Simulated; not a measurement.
# How Cr2SBr2O (model structure) absorbs and reflects light, part 2 of 3

What colour and refractive index does Cr2SBr2O (model structure) have at this level of theory? The cell was made here by substitution or stacking, whether or not such a phase is known. It was built so: 1 of the 2 O atoms of the cell replaced by S in the Pmmn structure of CrBrO.

DFT, PBE, plane-wave PAW, default files, scalar-relativistic, independent-particle optical response without local fields.

So far: The structure; Relaxation.

## 2. Relaxation (continued)

Level of this step: DFT, PBE, plane-wave PAW, default files, scalar-relativistic, relaxation.

Relaxation path:

```csv
step,energy less that of the first step (eV),largest force component (eV/Å),pressure (GPa),volume (Å³)
1,0.0000,4.0906,10.51,122.21
2,-0.9643,1.3262,3.42,129.37
3,-1.1077,0.4368,0.56,134.38
4,-1.1225,0.1658,-0.41,136.21
5,-1.1265,0.1313,-0.08,135.07
6,-1.1283,0.0203,0.06,134.56
7,-1.1284,0.0073,-0.01,134.44
8*,-1.1519,0.0084,0.27,134.44
9,-1.1525,0.0123,0.05,135.87
10,-1.1521,0.0055,-0.01,136.99
11,-1.1518,0.0039,0.00,137.59
12,-1.1512,0.0018,0.01,138.27
13*,-1.1547,0.0014,0.01,138.27
```

Relaxation steps marked * repeat the geometry before them on a plane-wave basis chosen anew for their cell, so energy and pressure can jump there.

Forces are held to the 4 operations that the run works with; a distortion that breaks them can't arise in this run.

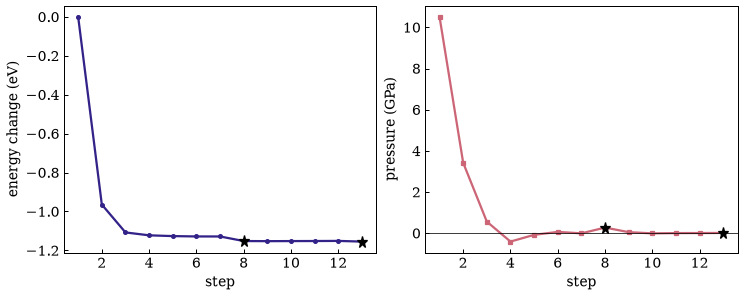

Energy and pressure along the relaxation. Stars mark steps on a basis chosen anew.

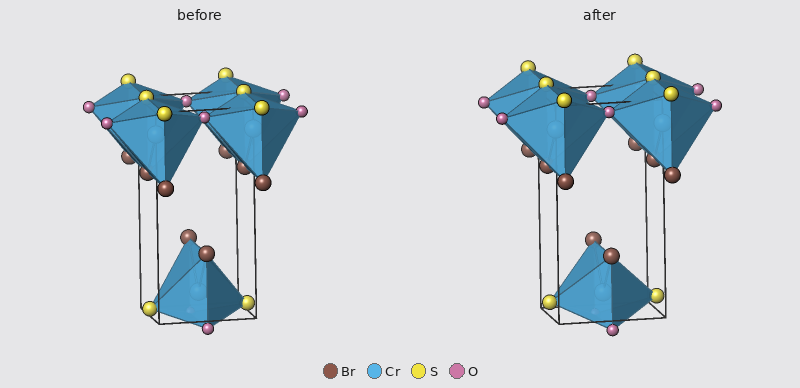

Before and after, at one scale.

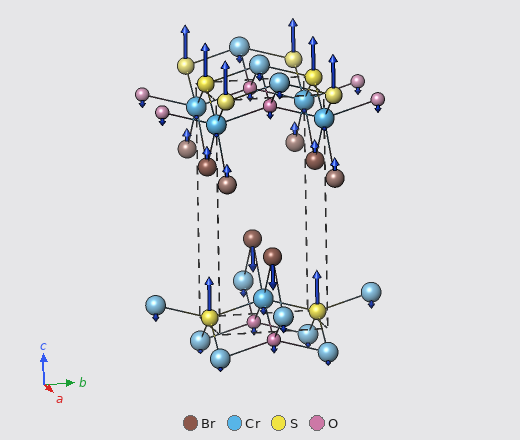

Displacements in the relaxation, exaggerated, measured against the changing cell; the longest in the cell stands for 0.26 Å. Some periodic images of atoms are drawn too.

```csv
"conventional cell, symmetrised",before,after,change
a (Å),3.407,3.402,-0.1 %
b (Å),4.072,4.470,+9.8 %
c (Å),8.811,9.093,+3.2 %
volume (Å³/atom),20.37,23.05,+13.1 %
```

The atoms that moved most (Å, as changes of fractional coordinates times the final cell):

```csv
atom,dx,dy,dz,length
S5,0.000,0.000,0.263,0.263
Br2,0.000,0.000,-0.202,0.202
Br1,0.000,0.000,0.104,0.104
Cr4,0.000,0.000,-0.065,0.065
O6,0.000,0.000,-0.062,0.062
Cr3,0.000,0.000,-0.040,0.040
```

Final coordinates:

```xyz
6
Lattice="3.4019 0.0000 0.0000 0.0000 4.4701 0.0000 0.0000 0.0000 9.0928" Properties=species:S:1:pos:R:3 pbc="T T T"
Br    1.7009    0.0000    6.2870
Br    0.0000    2.2350    2.7082
Cr    0.0000    0.0000    8.1259
Cr    1.7009    2.2350    0.8630
S     1.7009    0.0000    0.5817
O     0.0000    2.2350    8.7128
```

The relaxation ends with a largest force component of 0.0014 eV/Å and a pressure of 0.01 GPa.

## 3. Ground state and bands

First the ground state: is it a metal or has it a gap?

This step: DFT, PBE, plane-wave PAW, default files, scalar-relativistic, ground state.

The input, input.yaml:

```yaml
crystal:
  lattice:
    - [3.4018604379, 0.0, 0.0]
    - [0.0, 4.4700611583, 0.0]
    - [0.0, 0.0, 9.0928469109]
  atoms:
    - { symbol: Br, position: [0.5, 0.0, 0.6914260444] }
    - { symbol: Br, position: [0.0, 0.5, 0.297837204] }
    - { symbol: Cr, position: [0.0, 0.0, 0.8936556533], spin: 3.0 }
    - { symbol: Cr, position: [0.5, 0.5, 0.0949057232], spin: 3.0 }
    - { symbol: S, position: [0.5, 0.0, 0.0639732306] }
    - { symbol: O, position: [0.0, 0.5, 0.9582021446] }
magnetization:
  spin_polarized: true
kpoints:
  mp_grid: { grid: [7, 5, 3] }
  band_path:
    path:
      - [[0.0, 0.0, 0.0], [0.5, 0.0, 0.0], [0.5, 0.5, 0.0], [0.0, 0.5, 0.0], [0.0, 0.0, 0.0], [0.0, 0.0, 0.5], [0.5, 0.0, 0.5], [0.5, 0.5, 0.5], [0.0, 0.5, 0.5], [0.0, 0.0, 0.5]]
      - [[0.0, 0.5, 0.0], [0.0, 0.5, 0.5]]
      - [[0.5, 0.0, 0.5], [0.5, 0.0, 0.0]]
      - [[0.5, 0.5, 0.0], [0.5, 0.5, 0.5]]
    npoints: 5
scf:
  occupations: { method: fermi_dirac, width: 0.05 }
  n_extra_bands: 10
hamiltonian:
  xc: pbe
  pseudopotentials: { kind: paw }
output:
  forces: true
  stress: true
  populations: true
  write_bands: true
```

Launch:

```console
> dft run input.yaml --threads 2 --pin off --max-ram 5120MiB --backend cpu --events-out ev --progress --plain --runs-dir out
```

Numbers of over 12 decimals in the logs are rounded to 6 here.

Log:

```text
[...]
Crystal: 6 atoms, lattice volume = 138.271 Å³
Basis set: ecut = 420 eV, 2699 PW (Γ), exchange–correlation on 48×60×128 points (8 copies of the dense FFT grid, shifted against one another)
Bands: 37, of which v1, the nominal top of the filled ones, is band 27 counted from 1 (26 counted from 0)
Symmetry: 4 space group operations
[...]
k-points: 24 of 105 (time reversal used)
[...]
Starting moments: Σ|m| = 6 μB on 2 of 6 sites
[...]
SCF iter   1: F=—  HF=-13798.415847 eV  |F-HF|=—  |Δ(HF+E_count)|=         —  Δρ=5.55e-2 (↑5.55e-2 ↓2.85e-2)  dr2=3.42e1  dr2_m=8.82e-1  M=5.987 μB ∫|m|=6.819 μB  β_m=0.30  ethr=3.10e-3  ⟨swp⟩=9.6  Hψ=9164  notcnv=0
[...]
SCF iter  24: F=-13794.363537 eV  HF=-13794.363537 eV  |F-HF|=2.42e-8  |Δ(HF+E_count)|=   6.68e-9  Δρ=3.20e-6 (↑3.20e-6 ↓1.74e-6)  dr2=2.72e-8  dr2_m=3.88e-9  M=6.000 μB ∫|m|=6.449 μB  ethr=1.56e-10  ⟨swp⟩=9.9  Hψ=7471  notcnv=0
SCF 1 converged in 24 iterations: F = -13794.363537 eV  dr2 = 2.72e-8
[...]
NSCF: frozen V_eff on 64 k-points
SCF converged after 24 iterations
Magnetization: 6.0000 μB (30.0000 up, 24.0000 down)
Absolute magnetization: 6.4463 μB (∫|ρ↑−ρ↓|, with the PAW one-centre terms)
[...]
Per-site moments (μB) at R_I (Å): [(0.022219, 1.033270), (-0.010011, 1.035204), (2.720980, 0.948889), (2.436407, 0.869022), (-0.065647, 0.929222), (-0.047609, 0.869022)]
Free energy (F): -13794.363537 eV
[...]
Internal energy: -13794.362428 eV  (E = F + TS)
E sigma→0 (E₀):  -13794.362983 eV
Entropy (-TS):   -0.001109 eV (-0.185 meV/atom)
Fermi energy:    4.943260 eV
[...]
--- Forces (eV/Å), atoms counted from 1 ---
  atom   1  Br    -0.00000000     0.00000000    -0.00155197
  atom   2  Br     0.00000000    -0.00000000     0.00093811
  atom   3  Cr    -0.00000000     0.00000000    -0.00025359
  atom   4  Cr     0.00000000    -0.00000000    -0.00257557
  atom   5  S      0.00000000     0.00000000     0.00292712
  atom   6  O     -0.00000000     0.00000000     0.00039037
  max |Σ_I F_I| component: 1.26e-4 eV/Å
--- Stress (GPa, compression-positive) ---
       -0.006006       0.000000      -0.000000
        0.000000       0.003735       0.000000
       -0.000000       0.000000       0.046557
  P = ⅓ Tr σ = 0.0148 GPa (0.148 kbar)
--- Band table (eV; the first three rows and the last of 48) ---
  k-point 0 ↑: bands = [... 23 lower, 3.4414, 3.4916, 3.8113, 3.9128, 4.1739, 4.3643, 4.7385, 5.2815, ... 6 higher]
  k-point 1 ↑: bands = [... 23 lower, 3.4421, 3.4923, 3.8113, 3.8929, 4.1574, 4.3156, 4.7852, 5.2428, ... 6 higher]
  k-point 2 ↑: bands = [... 23 lower, 3.0460, 3.6762, 3.8558, 4.1709, 4.1917, 4.3182, 4.3551, 5.7213, ... 6 higher]
  k-point 23 ↓: bands = [... 23 lower, 3.0229, 6.4783, 6.6277, 6.9284, 7.1709, 7.1967, 7.3359, 7.5872, ... 6 higher]
--- Löwdin populations: 6 sites ---
  site symbol       q [e]    m [muB]
     0     Br      7.2261     0.0629
     1     Br      7.1798     0.0017
     2     Cr     13.1281     3.1031
     3     Cr     13.1468     2.8887
     4      S      6.2556    -0.1124
     5      O      6.7572    -0.0379
  spilling = 0.005674 (of n_electrons = 54.000000)
```

It took 41 s on 2 threads of Arm Neoverse V2, shared host; peak memory 0.58 GiB.

Read-outs, printed or worked out from the files:

```
free energy            : -13794.3635 eV
Fermi energy           : 4.943 eV
gap by band count      : 0.3479 eV
magnetization          : 6.000 μB
absolute magnetization : 6.446 μB
site moments           : 0.02222, -0.01001, 2.721, 2.436, -0.06565, -0.04761 μB
electrons              : 54
symmetry operations    : 4
pressure               : 0.01476 GPa
volume                 : 138.3 Å³
gap on the path        : 0.3316 eV
```

There is a gap, 0.33 eV on the path, so no carriers' term is needed. The cell is left with a pressure of 0.0 GPa after its relaxation.

Both spins together. Electronic bands along the path, in eV, zero at the Fermi level; v1 is the highest filled band, c1 the lowest empty one:

```csv
point,v4,v3,v2,v1,c1,c2,c3,c4
Γ,-1.02,-0.77,-0.58,-0.20,0.34,0.56,1.08,1.15
X,-0.89,-0.89,-0.55,-0.53,0.20,0.53,1.08,1.49
S,-0.91,-0.90,-0.69,-0.48,1.45,1.50,1.72,1.77
Y,-0.95,-0.49,-0.42,-0.30,1.10,1.57,1.57,1.92
Γ,-1.02,-0.77,-0.58,-0.20,0.34,0.56,1.08,1.15
Z,-1.05,-0.79,-0.64,-0.14,0.29,0.59,1.09,1.15
U,-0.90,-0.89,-0.54,-0.53,0.19,0.54,1.09,1.53
R,-0.91,-0.91,-0.72,-0.49,1.43,1.47,1.71,1.75
T,-0.95,-0.52,-0.42,-0.34,1.09,1.55,1.57,1.92
Z,-1.05,-0.79,-0.64,-0.14,0.29,0.59,1.09,1.15
jump to Y,-0.95,-0.49,-0.42,-0.30,1.10,1.57,1.57,1.92
T,-0.95,-0.52,-0.42,-0.34,1.09,1.55,1.57,1.92
jump to U,-0.90,-0.89,-0.54,-0.53,0.19,0.54,1.09,1.53
X,-0.89,-0.89,-0.55,-0.53,0.20,0.53,1.08,1.49
jump to S,-0.91,-0.90,-0.69,-0.48,1.45,1.50,1.72,1.77
R,-0.91,-0.91,-0.72,-0.49,1.43,1.47,1.71,1.75
```

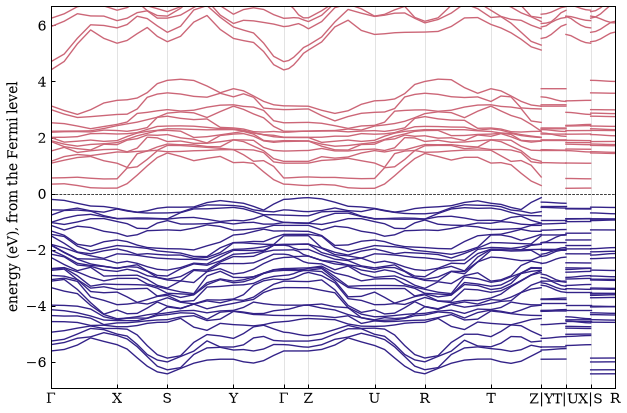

Electronic bands along the path; lines of filled and empty bands in two colours.

[end of part 2 of 3]

[Logs are printed without paths, hosts, clocks, repeated set-up lines and the standing remarks that a program may print on its own settings, such as how far it seeks lower states.]

[Hosts, paths, dates, database ids (printed as entryN), source tags and the programs' standing remarks are cut or masked in the printed files.]
